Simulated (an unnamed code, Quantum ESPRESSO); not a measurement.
# 1T-HfO2, 2 layers, AB stacking in a field-effect set-up, part 2 of 8

Aim: where the induced charge goes and how the bands change when 1T-HfO2, 2 layers, AB stacking is doped by a gate.

Quantum ESPRESSO 7.5; plane-wave DFT, PBE, GBRV ultrasoft pseudopotentials; geometry by the unnamed code with PAW datasets.

So far: The starting structure; Relaxation with the unnamed code.

## Step 3: Self-consistent run: neutral sheet, no gate

The neutral sheet is the reference for densities and bands.

Level of this step: plane-wave DFT, PBE, GBRV ultrasoft pseudopotentials (Quantum ESPRESSO 7.5).

File g0.in:

```
&control
  prefix = 'g0'
  outdir = './out'
  pseudo_dir = './pseudo'
  calculation = 'scf'
  tprnfor = .true.
  tefield = .true.
  dipfield = .true.
/
&system
  ibrav = 0
  nat = 6
  ntyp = 2
  ecutwfc = 40
  ecutrho = 200
  occupations = 'smearing'
  smearing = 'fd'
  degauss = 0.004
  edir = 3
  emaxpos = 0.179185
  eopreg = 0.01
  eamp = 0.0
  nbnd = 30
/
&electrons
  conv_thr = 1e-07
  mixing_beta = 0.4
  electron_maxstep = 120
  mixing_mode = 'local-TF'
/
ATOMIC_SPECIES
  O   15.9990  o_pbe_v1.2.uspp.F.UPF
  Hf  178.4900  hf_pbe_v1.uspp.F.UPF
CELL_PARAMETERS angstrom
  3.26072337209420 0.00000000000000 -0.00000000000000
  -1.63036168604710 2.82386927494724 0.00000000000000
  -0.00000000000000 -0.00000000000000 30.33718175170000
ATOMIC_POSITIONS crystal
  O   0.666666666667 0.333333333333 0.400898875440
  Hf  -0.000000000000 -0.000000000000 0.432764560483
  O   0.333333333333 0.666666666667 0.463922571039
  O   0.000000000000 -0.000000000000 0.536077431475
  Hf  0.333333333333 0.666666666667 0.567235436266
  O   0.666666666667 0.333333333333 0.599101125296
K_POINTS automatic
  12 12 1 0 0 0
```

On the command line:

```sh
OMP_NUM_THREADS=1 mpirun -n 4 pw.x -nk 4 -in g0.in > g0.out
```

Output:

```text
Program PWSCF v.7.5 starts
[citation notice left out]

     Parallel version (MPI & OpenMP), running on       4 processor cores
     Number of MPI processes:                 4
     Threads/MPI process:                     1

     MPI processes distributed on     1 nodes
[...]
Current dimensions of program PWSCF are:
     Max number of different atomic species (ntypx) = 10
     Max number of k-points (npk) =  40000
     Max angular momentum in pseudopotentials (lmaxx) =  4
     Presently no symmetry can be used with electric field

     K-points division:     npool     =       4
     Subspace diagonalization in iterative solution of the eigenvalue problem:
     a serial algorithm will be used

     G-vector sticks info
     --------------------
     sticks:   dense  smooth     PW     G-vecs:    dense   smooth      PW
     Sum         517     421    139                89887    64611   12537

     Using Slab Decomposition

     bravais-lattice index     =            0
     lattice parameter (alat)  =       6.1619  a.u.
     unit-cell volume          =    1885.0826 (a.u.)^3
     number of atoms/cell      =            6
     number of atomic types    =            2
     number of electrons       =        48.00
     number of Kohn-Sham states=           30
     kinetic-energy cutoff     =      40.0000  Ry
     charge density cutoff     =     200.0000  Ry
     scf convergence threshold =      1.0E-07
     mixing beta               =       0.4000
     number of iterations used =            8  local-TF  mixing
     Exchange-correlation= SLA  PW   PBE  PBE
                           (   1   4   3   4   0   0   0)

     celldm(1)=   6.161874  celldm(2)=   0.000000  celldm(3)=   0.000000
     celldm(4)=   0.000000  celldm(5)=   0.000000  celldm(6)=   0.000000

     crystal axes: (cart. coord. in units of alat)
               a(1) = (   1.000000   0.000000  -0.000000 )
               a(2) = (  -0.500000   0.866025   0.000000 )
               a(3) = (  -0.000000  -0.000000   9.303820 )

     reciprocal axes: (cart. coord. in units 2 pi/alat)
               b(1) = (  1.000000  0.577350  0.000000 )
               b(2) = (  0.000000  1.154701  0.000000 )
               b(3) = (  0.000000  0.000000  0.107483 )

     PseudoPot. # 1 for O  read from file:
     ./pseudo/o_pbe_v1.2.uspp.F.UPF
     Pseudo is Ultrasoft + core correction, Zval =  6.0
     Generated by new atomic code, or converted to UPF format
     Using radial grid of  737 points,  5 beta functions with:
                l(1) =   0
                l(2) =   0
                l(3) =   1
                l(4) =   1
                l(5) =   2
     Q(r) pseudized with  8 coefficients,  rinner =    0.900   0.900   0.900
                                                       0.900   0.900

     PseudoPot. # 2 for Hf read from file:
     ./pseudo/hf_pbe_v1.uspp.F.UPF
     Pseudo is Ultrasoft + core correction, Zval = 12.0
     Generated by new atomic code, or converted to UPF format
     Using radial grid of  921 points,  8 beta functions with:
                l(1) =   0
                l(2) =   0
                l(3) =   0
                l(4) =   1
                l(5) =   1
                l(6) =   2
                l(7) =   2
                l(8) =   3
     Q(r) pseudized with  6 coefficients,  rinner =    1.200   1.200   1.200
                                                       1.200   1.200   1.200
                                                       1.200

     atomic species   valence    mass     pseudopotential
     O                 6.00    15.99900     O ( 1.00)
     Hf               12.00   178.49000     Hf( 1.00)

     No symmetry found

   Cartesian axes

     site n.     atom                  positions (alat units)
         1        O      tau(   1) = (   0.5000000   0.2886751   3.7298908  )
         2        Hf     tau(   2) = (   0.0000000  -0.0000000   4.0263634  )
         3        O      tau(   3) = (  -0.0000000   0.5773503   4.3162519  )
         4        O      tau(   4) = (   0.0000000   0.0000000   4.9875677  )
         5        Hf     tau(   5) = (  -0.0000000   0.5773503   5.2774561  )
         6        O      tau(   6) = (   0.5000000   0.2886751   5.5739287  )

     number of k points=    74  Fermi-Dirac smearing, width (Ry)=  0.0040
                       cart. coord. in units 2pi/alat
        k(    1) = (   0.0000000   0.0000000   0.0000000), wk =   0.0138889
        k(    2) = (   0.0000000   0.0962250   0.0000000), wk =   0.0277778
        k(    3) = (   0.0000000   0.1924501   0.0000000), wk =   0.0277778
        k(    4) = (   0.0000000   0.2886751   0.0000000), wk =   0.0277778
        k(    5) = (   0.0000000   0.3849002   0.0000000), wk =   0.0277778
        k(    6) = (   0.0000000   0.4811252   0.0000000), wk =   0.0277778
        k(    7) = (   0.0000000  -0.5773503   0.0000000), wk =   0.0138889
        k(    8) = (   0.0833333   0.0481125   0.0000000), wk =   0.0277778
        k(    9) = (   0.0833333   0.1443376   0.0000000), wk =   0.0277778
        k(   10) = (   0.0833333   0.2405626   0.0000000), wk =   0.0277778
[...]
k(   74) = (  -0.5000000  -0.8660254   0.0000000), wk =   0.0138889

     Dense  grid:    89887 G-vectors     FFT dimensions: (  27,  27, 270)

     Smooth grid:    64611 G-vectors     FFT dimensions: (  25,  25, 240)

     Check: negative core charge=   -0.000016

     Initial potential from superposition of free atoms

     starting charge      44.0000, renormalised to      48.0000

     negative rho (up, down):  2.270E-01 0.000E+00

     Adding external electric field

     Computed dipole along edir(3) :
        Dipole                0.0000 Ry au,          0.0000 Debye
        Dipole field          0.0000 Ry au,

        Potential amp.       -0.0000 Ry
        Total length         56.7557 bohr

     Starting wfcs are   42 randomized atomic wfcs

     Self-consistent Calculation

     iteration #  1     ecut=    40.00 Ry     beta= 0.40
     Davidson diagonalization with overlap
     ethr =  1.00E-02,  avg # of iterations =  8.9

     negative rho (up, down):  2.191E-01 0.000E+00

     Adding external electric field

     Computed dipole along edir(3) :
        Dipole                0.0348 Ry au,          0.0885 Debye
        Dipole field          0.0002 Ry au,

[...]
total energy              =    -447.99982518 Ry
     estimated scf accuracy    <       0.00179501 Ry

     iteration # 14     ecut=    40.00 Ry     beta= 0.40
[...]
c_bands:  2 eigenvalues not converged
[...]
negative rho (up, down):  2.372E-01 0.000E+00

[...]
Dipole                0.2061 Ry au,          0.5237 Debye
[...]
total energy              =    -447.99952318 Ry
     estimated scf accuracy    <       0.00141420 Ry

[...]
iteration # 20     ecut=    40.00 Ry     beta= 0.40
[...]
negative rho (up, down):  2.237E-01 0.000E+00

[...]
Dipole                0.0157 Ry au,          0.0399 Debye
[...]
total energy              =    -447.99870067 Ry
     estimated scf accuracy    <       0.00008318 Ry

     iteration # 21     ecut=    40.00 Ry     beta= 0.40
[...]
negative rho (up, down):  2.237E-01 0.000E+00

[...]
Dipole                0.0042 Ry au,          0.0107 Debye
[...]
total energy              =    -447.99869015 Ry
     estimated scf accuracy    <       0.00002970 Ry

     iteration # 22     ecut=    40.00 Ry     beta= 0.40
[...]
negative rho (up, down):  2.232E-01 0.000E+00

[...]
Dipole                0.0029 Ry au,          0.0073 Debye
[...]
total energy              =    -447.99869418 Ry
     estimated scf accuracy    <       0.00000706 Ry

     iteration # 23     ecut=    40.00 Ry     beta= 0.40
[...]
negative rho (up, down):  2.227E-01 0.000E+00

[...]
Dipole               -0.0008 Ry au,         -0.0020 Debye
[...]
total energy              =    -447.99869393 Ry
     estimated scf accuracy    <       0.00000284 Ry

     iteration # 24     ecut=    40.00 Ry     beta= 0.40
[...]
negative rho (up, down):  2.225E-01 0.000E+00

[...]
Dipole               -0.0020 Ry au,         -0.0050 Debye
[...]
total energy              =    -447.99869393 Ry
     estimated scf accuracy    <       0.00000125 Ry

     iteration # 25     ecut=    40.00 Ry     beta= 0.40
[...]
negative rho (up, down):  2.224E-01 0.000E+00

[...]
Dipole               -0.0006 Ry au,         -0.0015 Debye
[...]
total energy              =    -447.99869364 Ry
     estimated scf accuracy    <       0.00000069 Ry

     iteration # 26     ecut=    40.00 Ry     beta= 0.40
[...]
negative rho (up, down):  2.223E-01 0.000E+00

[...]
Dipole                0.0005 Ry au,          0.0014 Debye
[...]
total energy              =    -447.99869357 Ry
     estimated scf accuracy    <       0.00000022 Ry

     iteration # 27     ecut=    40.00 Ry     beta= 0.40
[...]
negative rho (up, down):  2.223E-01 0.000E+00

[...]
Dipole               -0.0001 Ry au,         -0.0001 Debye
[...]
End of self-consistent calculation

          k = 0.0000 0.0000 0.0000 (  8083 PWs)   bands (ev):

   -63.5239 -63.5227 -32.3908 -32.3740 -31.9372 -31.9372 -31.9359 -31.9359
   -20.5264 -20.3146 -18.6377 -18.4411  -7.1274  -7.0150  -7.0150  -6.9275
    -6.9275  -6.1256  -4.4111  -3.6964  -3.6964  -3.5739  -3.5739  -3.4332
     1.7584   1.7584   1.8267   1.8267   2.2267   2.4016

          k = 0.0000 0.0962 0.0000 (  8051 PWs)   bands (ev):

   -63.5216 -63.5204 -32.3800 -32.3635 -31.9928 -31.9915 -31.9469 -31.9456
   -20.4180 -20.2071 -18.6995 -18.5152  -7.1520  -6.9524  -6.9347  -6.8381
    -6.8075  -6.0608  -4.3184  -4.0034  -3.8361  -3.8042  -3.6600  -3.3335
     1.7711   1.8117   1.9141   1.9928   2.4542   2.5321

          k = 0.0000 0.1925 0.0000 (  8035 PWs)   bands (ev):

   -63.5155 -63.5143 -32.3506 -32.3356 -32.1405 -32.1390 -31.9733 -31.9719
   -20.1306 -19.9232 -18.8545 -18.7034  -7.1414  -6.7668  -6.7170  -6.5948
    -6.5497  -5.9820  -4.7333  -4.4092  -4.0534  -3.8745  -3.8543  -3.2624
     1.7048   1.8105   2.3189   2.4087   2.7503   2.9469

          k = 0.0000 0.2887 0.0000 (  8033 PWs)   bands (ev):

   -63.5070 -63.5058 -32.3507 -32.3447 -32.2930 -32.2839 -32.0092 -32.0078
   -19.7909 -19.5938 -19.0003 -18.8916  -7.1110  -6.5939  -6.4326  -6.3901
    -6.2708  -5.9898  -5.2704  -4.5572  -4.3087  -4.1087  -3.5901  -3.2769
     1.5823   1.8465   2.8201   2.8245   2.9110   3.1912

          k = 0.0000 0.3849 0.0000 (  8041 PWs)   bands (ev):

   -63.4986 -63.4974 -32.5255 -32.5238 -32.2596 -32.2510 -32.0448 -32.0432
   -19.6535 -19.5056 -18.9236 -18.8287  -7.3471  -6.9199  -6.1867  -6.1866
    -5.9784  -5.7649  -5.2077  -4.4635  -4.3216  -4.2575  -3.6403  -3.3499
     1.4577   1.8919   2.7354   3.0769   3.2816   3.3507

          k = 0.0000 0.4811 0.0000 (  8074 PWs)   bands (ev):

   -63.4924 -63.4912 -32.6555 -32.6541 -32.2279 -32.2222 -32.0707 -32.0690
   -19.7124 -19.6141 -18.6846 -18.6110  -7.7375  -7.2779  -6.0549  -5.8839
    -5.8102  -5.3518  -4.9015  -4.4955  -4.2886  -4.1630  -3.8631  -3.4873
     1.3452   1.9190   2.6435   2.8324   3.5881   3.6369

[...]
the Fermi energy is     0.0085 ev

!    total energy              =    -447.99869354 Ry
     estimated scf accuracy    <       0.00000008 Ry
     smearing contrib. (-TS)   =      -0.00000000 Ry
     internal energy E=F+TS    =    -447.99869354 Ry

     The total energy is F=E-TS. E is the sum of the following terms:
     one-electron contribution =   -4815.55872665 Ry
     hartree contribution      =    2411.26463627 Ry
     xc contribution           =    -180.94952627 Ry
     ewald contribution        =    2137.24492311 Ry
     electric field correction =       0.00000000 Ry

     convergence has been achieved in  27 iterations

     negative rho (up, down):  2.223E-01 0.000E+00

     Forces acting on atoms (cartesian axes, Ry/au):

     atom    1 type  1   force =    -0.00000002   -0.00000002    0.00289198
     atom    2 type  2   force =     0.00000010    0.00000002   -0.00382811
     atom    3 type  1   force =     0.00000007    0.00000010   -0.00486584
     atom    4 type  1   force =    -0.00000013    0.00000006    0.00480229
     atom    5 type  2   force =    -0.00000001   -0.00000013    0.00388300
     atom    6 type  1   force =    -0.00000000   -0.00000003   -0.00288332

     Total force =     0.009651     Total SCF correction =     0.000460

[...]
=------------------------------------------------------------------------------=
   JOB DONE.
=------------------------------------------------------------------------------=
[key lines of the parts left out:]
Dipole field         -0.0000 Ry au,
```

Read from the output:

* free energy: -6095.3327 eV
* Fermi energy: 0.0085 eV
* dipole along the normal: -2.08e-5 e·Å
* valence top, on the run's zero: -3.233 eV
* conduction bottom, on the run's zero: 1.297 eV
* gap by band count: 4.529 eV

The run needed 27 iterations to bring the estimated error under 1e-07 Ry.

## Step 4: Valence density

plot_num = 0 writes the valence density.

File g0.rho.in:

```
&inputpp
  prefix = 'g0'
  outdir = './out'
  filplot = 'g0.rho.dat'
  plot_num = 0
/
```

On the command line:

```sh
OMP_NUM_THREADS=1 mpirun -n 4 pp.x -in g0.rho.in > g0.rho.out
```

Output:

```text
[banner, memory and clock lines left out]
Program POST-PROC v.7.5 starts

          URL

     ./out/g0.save/

     IMPORTANT: XC functional enforced from input :
     Exchange-correlation= PBE
                           (   1   4   3   4   0   0   0)
     Any further DFT definition will be discarded
     Please, verify this is what you really want

     Check: negative core charge=   -0.000016

     negative rho (up, down):  2.223E-01 0.000E+00

     Adding external electric field

     Computed dipole along edir(3) :
        Dipole               -0.0001 Ry au,         -0.0001 Debye
        Dipole field         -0.0000 Ry au,

        Potential amp.        0.0000 Ry
        Total length         56.7557 bohr

     Calling punch_plot, plot_num =   0
     Writing data to file  g0.rho.dat
     Message from routine chdens:
     namelist plot not found or invalid, exiting
```

This step gave:

```
electrons by integration : 48.00 e
```

The valence density, planar mean oscillates, so the rows of the table below give means over windows of 0.67 Å about each position, cut where the curve ends. Its maxima inside the range that stand out by 2 % of the span (Å: e/Å³): 12.81: 1.02, 13.48: 1.03, 16.85: 1.03, 17.53: 1.02. Its minima: 13.15: 0.903, 15.17: 0.0757, 17.19: 0.903.

Mean over planes. The valence density, planar mean by z; means over each step:

| z (Å) | valence density, planar mean (e/Å³) |
| --- | --- |
| 9.05 | 4.9e-5 |
| 9.72 | 4.4e-4 |
| 10.39 | 0.00423 |
| 11.06 | 0.0461 |
| 11.73 | 0.425 |
| 12.40 | 0.894 |
| 13.07 | 0.964 |
| 13.74 | 0.945 |
| 14.41 | 0.539 |
| 15.08 | 0.104 |
| 15.75 | 0.353 |
| 16.42 | 0.888 |
| 17.09 | 0.967 |
| 17.76 | 0.939 |
| 18.43 | 0.612 |
| 19.10 | 0.0900 |
| 19.77 | 0.00801 |
| 20.44 | 8.1e-4 |
| 21.11 | 8.9e-5 |

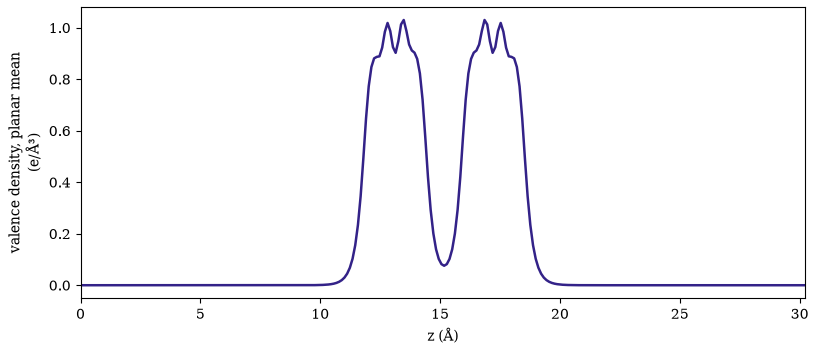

Valence density, planar mean against z.

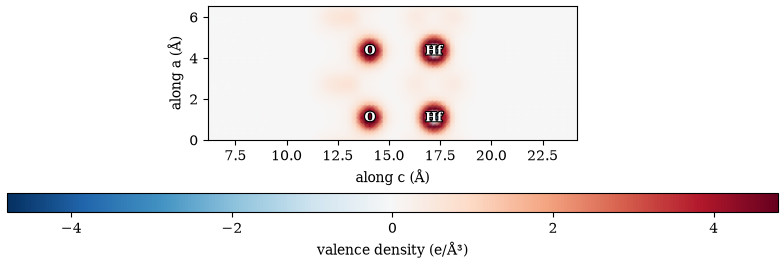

Valence density in the ca plane at fractional y = 0.667, with atoms of O and Hf within 0.2 Å of it. It is the smooth field of the valence electrons, not physical close to the nuclei. The far vacuum is left out of the map.

## Step 5: Electrostatic potential

The neutral sheet's potential is written as the reference.

File g0.pot.in:

```
&inputpp
  prefix = 'g0'
  outdir = './out'
  filplot = 'g0.pot.dat'
  plot_num = 11
/
```

On the command line:

```sh
OMP_NUM_THREADS=1 mpirun -n 4 pp.x -in g0.pot.in > g0.pot.out
```

(Part 2 of 8 ends here.)

[Logs are printed without paths, hosts, clocks, repeated set-up lines and the standing remarks that a program may print on its own settings, such as how far it seeks lower states.]

[Hosts, paths, dates, database ids (printed as entryN), source tags and the programs' standing remarks are cut or masked in the printed files.]

[Maps of the electrostatic potential energy from the unnamed code leave out the sawtooth potential of an applied field or a dipole correction, so their vacuum need not be flat; planar profiles and work functions include it.]
